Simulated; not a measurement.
# Al2BiP: how the settings move a single-point run

How sensitive is a single-point run of Al2BiP to its settings? A reference run comes first, then six runs with altered input. The cell is built on a prototype (ordering on zincblende) and needn't be the phase found in nature.

Program: an electronic-structure code. Level of theory: reference: DFT, PBEsol, plane waves, PAW. These are calculated values, not measurements.

## Step 1: The structure to begin with

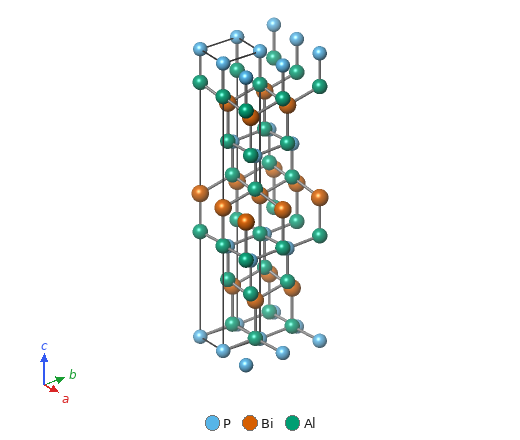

The starting structure, seen slightly off an axis (phosphorus blue, bismuth orange, aluminium teal). 2×2×1 cells are drawn. Atoms on the faces are drawn again on the opposite ones. The cell drawn here is the conventional one.

Coordinates:

```cif
data_structure
_symmetry_space_group_name_H-M 'P 1'
_symmetry_Int_Tables_number 1
_cell_length_a 7.2729
_cell_length_b 7.2729
_cell_length_c 7.2729
_cell_angle_alpha 33.328
_cell_angle_beta 33.328
_cell_angle_gamma 33.328
_cell_volume 103.41
loop_
_atom_site_label
_atom_site_type_symbol
_atom_site_fract_x
_atom_site_fract_y
_atom_site_fract_z
_atom_site_occupancy
P1 P 0.99955 0.99955 0.99955 1
Bi1 Bi 0.50154 0.50154 0.50154 1
Al1 Al 0.63400 0.63400 0.63400 1
Al2 Al 0.11491 0.11491 0.11491 1
```

## Step 2: Reference

input.yaml reads:

```yaml
crystal:
  lattice:
    - [2.0856056848, 1.2041250036, 6.8626583547]
    - [-2.0856056848, 1.2041250036, 6.8626583547]
    - [0.0, -2.4082500071, 6.8626583547]
  atoms:
    - { symbol: P, position: [-0.0004500749, -0.0004500749, -0.0004500749] }
    - { symbol: Bi, position: [0.5015383764, 0.5015383764, 0.5015383764] }
    - { symbol: Al, position: [0.634002367, 0.634002367, 0.634002367] }
    - { symbol: Al, position: [0.1149093314, 0.1149093314, 0.1149093314] }
kpoints:
  mp_grid: { grid: [6, 6, 6] }
hamiltonian:
  xc: pbesol
scf:
  occupations: { method: fermi_dirac, width: 0.02 }
  n_extra_bands: 5
output:
  forces: true
  stress: true
  eigenvalues: true
  write_density: true
  write_potential: true
  elf: true
  volumetric_format: npy
```

Command:

```bash
> dft run input.yaml --threads 4 --pin off --max-ram 3686MiB --backend cpu --events-out ev --progress --plain --runs-dir out
```

Standard output, shortened:

```text
Warning: RAYON_NUM_THREADS=4 ignored (pool sized by the plan → 4); use --threads N
[...]
scf.n_extra_bands = 5 over 13 filled bands (N_el = 26.0): the run solves 18 bands
[...]
Pseudopotentials: kind: paw
Pseudopotential: P, paw, valence charge 5, recommended cutoff 420 eV (normal), P.paw
Pseudopotential: Bi, paw, valence charge 15, recommended cutoff 420 eV (normal), Bi.paw
Pseudopotential: Al, paw, valence charge 3, recommended cutoff 420 eV (normal), Al.paw
Functional definition: PBEsol
[...]
Crystal: 4 atoms, lattice volume = 103.406 Å³
Basis set: ecut = 420 eV, 1973 PW (Γ), FFT grids on a1−a2, a2, −a2+a3, exchange–correlation on 60×100×60 points (8 copies of the dense FFT grid, shifted against one another)
Bands: 18, of which v1, the nominal top of the filled ones, is band 13 counted from 1 (12 counted from 0)
Symmetry: 6 space group operations
Space group: R3m (ITA 160), of the structure as read, at distance tolerance 4.7e-5 Å
k-points: 32 of 216 (time reversal used)
[...]
SCF iter   1: F=—  HF=-14031.569294 eV  |F-HF|=—  |Δ(HF+E_count)|=         —  Δρ=3.87e-3  dr2=5.69e-2  ethr=1.77e-3  ⟨swp⟩=8.0  Hψ=3891  notcnv=0
[...]
SCF iter   7: F=-14031.550832 eV  HF=-14031.550832 eV  |F-HF|=1.11e-8  |Δ(HF+E_count)|=   3.80e-7  Δρ=3.33e-6  dr2=3.49e-8  ethr=3.85e-10  ⟨swp⟩=15.8  Hψ=4907  notcnv=0
[...]
SCF converged after 7 iterations
Free energy (F): -14031.550832 eV
[...]
E sigma→0 (E₀):  -14031.550537 eV
Entropy (-TS):   -0.000589 eV (-0.147 meV/atom)
Fermi energy:    6.830501 eV
[...]
--- Forces (eV/Å), atoms counted from 1 ---
  atom   1  P      0.00000000    -0.00000000    -0.05650538
  atom   2  Bi     0.00000000     0.00000000     0.05064564
  atom   3  Al    -0.00000000     0.00000000     0.08274799
  atom   4  Al     0.00000000    -0.00000000    -0.07687725
[...]
--- Stress (GPa, compression-positive) ---
       -0.338009       0.000000       0.000000
        0.000000      -0.338009       0.000000
        0.000000       0.000000      -0.293200
  P = ⅓ Tr σ = -0.3231 GPa (-3.231 kbar)
--- Band table (eV; the first three rows and the last of 32) ---
  k-point 0: bands = ["-15.5957", "-15.5776", "-15.5776", "-15.5252", "-15.5252", "-5.6950", "-4.3923", "0.3840", "4.3716", "4.3716", "5.7370", "6.5314", "6.8377", "6.8377", "8.0151", "9.3122", "9.3122", "9.8018"]
[...]
```

Run time: 4.6 s. Hardware: 4 threads of Arm Neoverse N1, shared host; peak memory 0.45 GiB.

## Step 3: Changed: preconditioner resta

input.yaml, as its differences from that of step 2:

```diff
@@ -17,2 +17,3 @@
   n_extra_bands: 5
+  mixing: { preconditioner: resta }
 output:
@@ -21,5 +22 @@
   eigenvalues: true
-  write_density: true
-  write_potential: true
-  elf: true
-  volumetric_format: npy
```

Command:

```bash
> dft run input.yaml --threads 4 --pin off --max-ram 3686MiB --backend cpu --events-out ev --progress --plain --runs-dir out
```

Standard output, shortened:

```text
Warning: RAYON_NUM_THREADS=4 ignored (pool sized by the plan → 4); use --threads N
[...]
scf.n_extra_bands = 5 over 13 filled bands (N_el = 26.0): the run solves 18 bands
[...]
[... 5 set-up lines as earlier in the session ...]
[...]
Crystal: 4 atoms, lattice volume = 103.406 Å³
Basis set: ecut = 420 eV, 1973 PW (Γ), FFT grids on a1−a3, a2−a3, a3, exchange–correlation on 60×60×100 points (8 copies of the dense FFT grid, shifted against one another)
Bands: 18, of which v1, the nominal top of the filled ones, is band 13 counted from 1 (12 counted from 0)
[... 1 set-up line as earlier in the session ...]
[...]
SCF converged after 7 iterations
Free energy (F): -14031.550832 eV
[...]
E sigma→0 (E₀):  -14031.550537 eV
Entropy (-TS):   -0.000589 eV (-0.147 meV/atom)
Fermi energy:    6.830501 eV
[...]
--- Forces (eV/Å), atoms counted from 1 ---
  atom   1  P      0.00000000    -0.00000000    -0.05650523
  atom   2  Bi     0.00000000     0.00000000     0.05064974
  atom   3  Al    -0.00000000     0.00000000     0.08274915
  atom   4  Al    -0.00000000    -0.00000000    -0.07687833
[...]
--- Stress (GPa, compression-positive) ---
       -0.338011       0.000000       0.000000
        0.000000      -0.338011       0.000000
        0.000000       0.000000      -0.293194
  P = ⅓ Tr σ = -0.3231 GPa (-3.231 kbar)
--- Band table (eV; the first three rows and the last of 32) ---
  k-point 0: bands = ["-15.5956", "-15.5775", "-15.5775", "-15.5252", "-15.5252", "-5.6950", "-4.3923", "0.3840", "4.3716", "4.3716", "5.7370", "6.5314", "6.8377", "6.8377", "8.0151", "9.3122", "9.3122", "9.8018"]
[...]
```

Run time: 3.3 s. Hardware: 4 threads of Arm Neoverse N1, shared host; peak memory 0.43 GiB.

Energy and cycle count are those of the reference, so the change (mixing) left the result and the number of cycles as they were.

## Step 4: Variant: occupations.method gaussian, occupations.width 0.001

input.yaml, as its differences from that of step 2:

```diff
@@ -15,3 +15,3 @@
 scf:
-  occupations: { method: fermi_dirac, width: 0.02 }
+  occupations: { method: gaussian, width: 0.001 }
   n_extra_bands: 5
@@ -21,5 +21 @@
   eigenvalues: true
-  write_density: true
-  write_potential: true
-  elf: true
-  volumetric_format: npy
```

Command:

```bash
> dft run input.yaml --threads 4 --pin off --max-ram 3686MiB --backend cpu --events-out ev --progress --plain --runs-dir out
```

Standard output, shortened:

```text
Warning: RAYON_NUM_THREADS=4 ignored (pool sized by the plan → 4); use --threads N
[...]
scf.n_extra_bands = 5 over 13 filled bands (N_el = 26.0): the run solves 18 bands
[...]
[... 5 set-up lines as earlier in the session ...]
[...]
Crystal: 4 atoms, lattice volume = 103.406 Å³
Basis set: ecut = 420 eV, 1973 PW (Γ), FFT grids on a1−a3, a2−a3, a3, exchange–correlation on 60×60×100 points (8 copies of the dense FFT grid, shifted against one another)
Bands: 18, of which v1, the nominal top of the filled ones, is band 13 counted from 1 (12 counted from 0)
[... 1 set-up line as earlier in the session ...]
[...]
SCF converged after 8 iterations
Free energy (F): -14031.550436 eV
[...]
E sigma→0 (E₀):  -14031.550433 eV
Entropy (-TS):   -0.000005 eV (-0.001 meV/atom)
Fermi energy:    6.843212 eV
[...]
--- Forces (eV/Å), atoms counted from 1 ---
  atom   1  P      0.00000000    -0.00000000    -0.05301501
  atom   2  Bi     0.00000000     0.00000000     0.04448194
  atom   3  Al    -0.00000000     0.00000000     0.07217041
  atom   4  Al     0.00000000    -0.00000000    -0.06362589
[...]
--- Stress (GPa, compression-positive) ---
       -0.353554       0.000000       0.000000
        0.000000      -0.353554       0.000000
        0.000000       0.000000      -0.308891
  P = ⅓ Tr σ = -0.3387 GPa (-3.387 kbar)
--- Band table (eV; the first three rows and the last of 32) ---
  k-point 0: bands = ["-15.5890", "-15.5703", "-15.5703", "-15.5178", "-15.5178", "-5.6937", "-4.3930", "0.3836", "4.3662", "4.3662", "5.7367", "6.5267", "6.8432", "6.8432", "8.0175", "9.3079", "9.3079", "9.8036"]
[...]
```

Wall time 3.8 s (4 threads of Arm Neoverse N1, shared host); peak memory 0.44 GiB.

Changing the smearing leaves the energy as it was (0.0 meV/atom).

## Step 5: Changed: occupations.width 0.05

input.yaml, as its differences from that of step 2:

```diff
@@ -15,3 +15,3 @@
 scf:
-  occupations: { method: fermi_dirac, width: 0.02 }
+  occupations: { method: fermi_dirac, width: 0.05 }
   n_extra_bands: 5
@@ -21,5 +21 @@
   eigenvalues: true
-  write_density: true
-  write_potential: true
-  elf: true
-  volumetric_format: npy
```

Command:

```bash
> dft run input.yaml --threads 4 --pin off --max-ram 3686MiB --backend cpu --events-out ev --progress --plain --runs-dir out
```

Standard output, shortened:

```text
Warning: RAYON_NUM_THREADS=4 ignored (pool sized by the plan → 4); use --threads N
[...]
scf.n_extra_bands = 5 over 13 filled bands (N_el = 26.0): the run solves 18 bands
[...]
[... 5 set-up lines as earlier in the session ...]
[...]
Crystal: 4 atoms, lattice volume = 103.406 Å³
Basis set: ecut = 420 eV, 1973 PW (Γ), FFT grids on a1−a3, a2−a3, a3, exchange–correlation on 60×60×100 points (8 copies of the dense FFT grid, shifted against one another)
Bands: 18, of which v1, the nominal top of the filled ones, is band 13 counted from 1 (12 counted from 0)
[... 1 set-up line as earlier in the session ...]
[...]
SCF converged after 7 iterations
Free energy (F): -14031.552143 eV
[...]
E sigma→0 (E₀):  -14031.550689 eV
Entropy (-TS):   -0.002909 eV (-0.727 meV/atom)
Fermi energy:    6.833129 eV
[...]
--- Forces (eV/Å), atoms counted from 1 ---
  atom   1  P      0.00000000    -0.00000000    -0.06137824
  atom   2  Bi     0.00000000     0.00000000     0.05862136
  atom   3  Al    -0.00000000     0.00000000     0.09589354
  atom   4  Al    -0.00000000    -0.00000000    -0.09312806
[...]
--- Stress (GPa, compression-positive) ---
       -0.333458       0.000000       0.000000
        0.000000      -0.333458       0.000000
        0.000000       0.000000      -0.271525
  P = ⅓ Tr σ = -0.3128 GPa (-3.128 kbar)
--- Band table (eV; the first three rows and the last of 32) ---
  k-point 0: bands = ["-15.6045", "-15.5872", "-15.5872", "-15.5349", "-15.5349", "-5.6970", "-4.3917", "0.3844", "4.3782", "4.3782", "5.7370", "6.5370", "6.8305", "6.8305", "8.0117", "9.3175", "9.3175", "9.7995"]
[...]
```

Wall time 3.3 s (4 threads of Arm Neoverse N1, shared host); peak memory 0.43 GiB.

Changing the smearing leaves the energy as it was (0.0 meV/atom).

## Step 6: Changing settings: occupations.method cold, occupations.width 0.5

input.yaml, as its differences from that of step 2:

```diff
@@ -15,3 +15,3 @@
 scf:
-  occupations: { method: fermi_dirac, width: 0.02 }
+  occupations: { method: cold, width: 0.5 }
   n_extra_bands: 5
@@ -21,5 +21 @@
   eigenvalues: true
-  write_density: true
-  write_potential: true
-  elf: true
-  volumetric_format: npy
```

Command:

```bash
> dft run input.yaml --threads 4 --pin off --max-ram 3686MiB --backend cpu --events-out ev --progress --plain --runs-dir out
```

Standard output, shortened:

```text
Warning: RAYON_NUM_THREADS=4 ignored (pool sized by the plan → 4); use --threads N
[...]
scf.n_extra_bands = 5 over 13 filled bands (N_el = 26.0): the run solves 18 bands
[...]
[... 5 set-up lines as earlier in the session ...]
[...]
Crystal: 4 atoms, lattice volume = 103.406 Å³
Basis set: ecut = 420 eV, 1973 PW (Γ), FFT grids on a1−a3, a2−a3, a3, exchange–correlation on 60×60×100 points (8 copies of the dense FFT grid, shifted against one another)
Bands: 18, of which v1, the nominal top of the filled ones, is band 13 counted from 1 (12 counted from 0)
[... 1 set-up line as earlier in the session ...]
[...]
Entropy (-TS):   0.011535 eV (2.884 meV/atom)
Fermi energy:    6.780826 eV
Step filling:    the computed levels leave a gap of 0.0000 eV = 0.0 smearing widths at the electron count; against every level under it full and every level over it empty, smearing changes F+E_penalty+E_count by +5.833 meV and its σ→0 estimate by +1.988 meV
[...]
--- Forces (eV/Å), atoms counted from 1 ---
  atom   1  P      0.00000000    -0.00000000    -0.07056779
  atom   2  Bi     0.00000000     0.00000000     0.08548084
  atom   3  Al    -0.00000000     0.00000000     0.13034378
  atom   4  Al    -0.00000000    -0.00000000    -0.14524971
[...]
--- Stress (GPa, compression-positive) ---
       -0.468377       0.000000       0.000000
        0.000000      -0.468377       0.000000
        0.000000       0.000000      -0.178784
  P = ⅓ Tr σ = -0.3718 GPa (-3.718 kbar)
--- Band table (eV; the first three rows and the last of 32) ---
  k-point 0: bands = ["-15.6343", "-15.6200", "-15.6200", "-15.5679", "-15.5679", "-5.7050", "-4.3915", "0.3847", "4.3959", "4.3959", "5.7357", "6.5509", "6.8076", "6.8076", "8.0006", "9.3325", "9.3325", "9.7917"]
[...]
```

Run time: 3.5 s. Hardware: 4 threads of Arm Neoverse N1, shared host; peak memory 0.44 GiB.

Changing the smearing moves the energy by +0.4 meV/atom (σ→0 values), and the largest force goes from 0.08 to 0.15 eV/Å.

## Step 7: Variant: occupations.method cold, occupations.width 0.001

input.yaml, as its differences from that of step 2:

```diff
@@ -15,3 +15,3 @@
 scf:
-  occupations: { method: fermi_dirac, width: 0.02 }
+  occupations: { method: cold, width: 0.001 }
   n_extra_bands: 5
@@ -21,5 +21 @@
   eigenvalues: true
-  write_density: true
-  write_potential: true
-  elf: true
-  volumetric_format: npy
```

Command:

```bash
> dft run input.yaml --threads 4 --pin off --max-ram 3686MiB --backend cpu --events-out ev --progress --plain --runs-dir out
```

Standard output, shortened:

```text
Warning: RAYON_NUM_THREADS=4 ignored (pool sized by the plan → 4); use --threads N
[...]
scf.n_extra_bands = 5 over 13 filled bands (N_el = 26.0): the run solves 18 bands
[...]
[... 5 set-up lines as earlier in the session ...]
[...]
Crystal: 4 atoms, lattice volume = 103.406 Å³
Basis set: ecut = 420 eV, 1973 PW (Γ), FFT grids on a1−a3, a2−a3, a3, exchange–correlation on 60×60×100 points (8 copies of the dense FFT grid, shifted against one another)
Bands: 18, of which v1, the nominal top of the filled ones, is band 13 counted from 1 (12 counted from 0)
[... 1 set-up line as earlier in the session ...]
[...]
Entropy (-TS):   -0.000003 eV (-0.001 meV/atom)
Fermi energy:    6.843351 eV
Step filling:    the computed levels leave a gap of 0.0000 eV = 0.0 smearing widths at the electron count; against every level under it full and every level over it empty, smearing changes F+E_penalty+E_count by -3.04e-3 meV and its σ→0 estimate by -2.03e-3 meV
[...]
--- Forces (eV/Å), atoms counted from 1 ---
  atom   1  P      0.00000000    -0.00000000    -0.05301502
  atom   2  Bi     0.00000000     0.00000000     0.04448194
  atom   3  Al    -0.00000000     0.00000000     0.07217052
  atom   4  Al     0.00000000    -0.00000000    -0.06362595
[...]
--- Stress (GPa, compression-positive) ---
       -0.353554       0.000000       0.000000
        0.000000      -0.353554       0.000000
        0.000000       0.000000      -0.308891
  P = ⅓ Tr σ = -0.3387 GPa (-3.387 kbar)
--- Band table (eV; the first three rows and the last of 32) ---
  k-point 0: bands = ["-15.5890", "-15.5703", "-15.5703", "-15.5178", "-15.5178", "-5.6937", "-4.3930", "0.3836", "4.3662", "4.3662", "5.7367", "6.5267", "6.8432", "6.8432", "8.0175", "9.3079", "9.3079", "9.8036"]
[...]
```

It took 3.6 s on 4 threads of Arm Neoverse N1, shared host; peak memory 0.44 GiB.

Changing the smearing leaves the energy as it was (0.0 meV/atom).

## Step 8: Changed: xc r2scan

input.yaml, as its differences from that of step 2:

```diff
@@ -13,3 +13,3 @@
 hamiltonian:
-  xc: pbesol
+  xc: r2scan
 scf:
@@ -21,5 +21 @@
   eigenvalues: true
-  write_density: true
-  write_potential: true
-  elf: true
-  volumetric_format: npy
```

Command:

```bash
> dft run input.yaml --threads 4 --pin off --max-ram 3686MiB --backend cpu --events-out ev --progress --plain --runs-dir out
```

Standard output, shortened:

```text
Warning: RAYON_NUM_THREADS=4 ignored (pool sized by the plan → 4); use --threads N
[...]
scf.n_extra_bands = 5 over 13 filled bands (N_el = 26.0): the run solves 18 bands
[...]
[... 1 set-up line as earlier in the session ...]
Pseudopotential: P, paw, valence charge 5, recommended cutoff 500 eV (meta_gga), P.paw
Pseudopotential: Bi, paw, valence charge 15, recommended cutoff 500 eV (meta_gga), Bi.paw
Pseudopotential: Al, paw, valence charge 3, recommended cutoff 500 eV (meta_gga), Al.paw
Functional definition: r2SCAN
[...]
Crystal: 4 atoms, lattice volume = 103.406 Å³
Basis set: ecut = 500 eV, 2641 PW (Γ), FFT grids on a1−a3, a2−a3, a3, exchange–correlation on 128×128×216 points (64 copies of the dense FFT grid, shifted against one another)
Bands: 18, of which v1, the nominal top of the filled ones, is band 13 counted from 1 (12 counted from 0)
[... 1 set-up line as earlier in the session ...]
[...]
SCF converged after 7 iterations
Free energy (F): -14251.973032 eV
[...]
E sigma→0 (E₀):  -14251.972959 eV
Entropy (-TS):   -0.000145 eV (-0.036 meV/atom)
Fermi energy:    6.912953 eV
[...]
--- Forces (eV/Å), atoms counted from 1 ---
  atom   1  P      0.00000000    -0.00000000    -0.00221610
  atom   2  Bi     0.00000000     0.00000000     0.00406818
  atom   3  Al    -0.00000000    -0.00000000    -0.00319440
  atom   4  Al    -0.00000000     0.00000000     0.00134095
[...]
--- Stress (GPa, compression-positive) ---
       -0.014066       0.000000       0.000000
        0.000000      -0.014066       0.000000
        0.000000       0.000000      -0.013712
  P = ⅓ Tr σ = -0.0139 GPa (-0.139 kbar)
--- Band table (eV; the first three rows and the last of 32) ---
  k-point 0: bands = ["-16.2631", "-16.2465", "-16.2465", "-16.1858", "-16.1858", "-6.2128", "-4.8627", "0.1691", "4.1914", "4.1914", "5.6617", "6.8535", "6.8535", "6.9558", "8.5239", "9.5987", "9.5987", "10.1447"]
[...]
```

Wall time 9.4 s (4 threads of Arm Neoverse N1, shared host); peak memory 0.63 GiB.

After a change of functional the difference of the totals has no physical meaning; the pressure goes from -0.3 to 0.0 GPa, the mesh shows a spacing of 0.10 eV at the Fermi level, which on a coarse mesh need not be a gap and the largest force goes from 0.08 to 0.00 eV/Å.

## Step 9: All runs together

| run | ending | energy change | pressure (GPa) | gap (eV) | force (eV/Å) | cycles | time |
| --- | --- | --- | --- | --- | --- | --- | --- |
| reference | converged | 0 | -0.3 | 0.00 | 0.08 | 7 | 4.6 s |
| 1: preconditioner resta | converged | 0.0 meV/atom | -0.3 | 0.00 | 0.08 | 7 | 3.3 s |
| 2: occupations.method gaussian, occupations.width 0.001 | converged | 0.0 meV/atom (σ→0) | -0.3 | 0.00 | 0.07 | 8 | 3.8 s |
| 3: occupations.width 0.05 | converged | 0.0 meV/atom (σ→0) | -0.3 | 0.00 | 0.10 | 7 | 3.3 s |
| 4: occupations.method cold, occupations.width 0.5 | converged | +0.4 meV/atom (σ→0) | -0.4 | 0.00 | 0.15 | 8 | 3.5 s |
| 5: occupations.method cold, occupations.width 0.001 | converged | 0.0 meV/atom (σ→0) | -0.3 | 0.00 | 0.07 | 8 | 3.6 s |
| 6: xc r2scan | converged | not comparable | 0.0 | 0.10 | 0.00 | 7 | 9.4 s |

Times don't compare one to one where runs were asked for different outputs or read a saved state (see the inputs); cycles may leave out searches for a lower state.

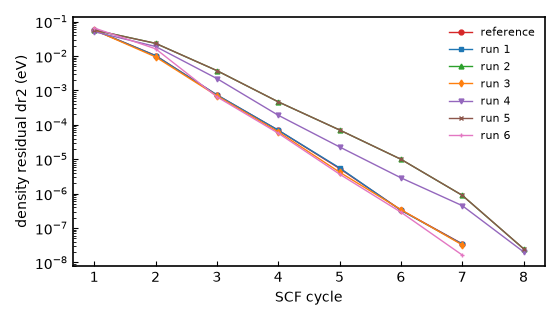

Residual by cycle in the longest SCF loop of each run; runs are numbered as in the table.

**Reading.** Semilocal functionals close small gaps, so the missing gap need not be the real solid's. Of the variants the dearest is «xc r2scan» (9.4 s), the cheapest «occupations.width 0.05» (3.3 s), on a shared host.
